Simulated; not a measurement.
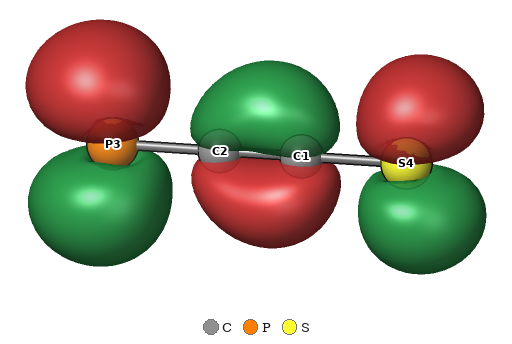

C₂PS (SMILES [P-]=C=C=S) (charge −1, triplet). The HOMO (α) at ±0.1 Å⁻³ᐟ² (green and red are the two phases), seen from one side.

Geometry: B3LYP-D3(BJ)/def2-SVPD.

Computed with an electronic-structure code, isolated molecule in a Gaussian basis; Kohn-Sham density functional theory, functional PBE0.

Q: Where does this orbital lie, and at what energy?

A: It lies mainly on P3 (about 40 %), S4 (about 30 %), C1 (about 15 %) and C2 (about 10 %); largely a combination of lone pairs on P3 and S4. It is one of a degenerate set, so its orientation is arbitrary. Its energy is −0.64 eV.

Timing: the run behind this (4 atoms in its input) took 16 s of wall time on one thread of AMD EPYC (Zen 3). The host was shared, so the time is rough. The program was a development build.
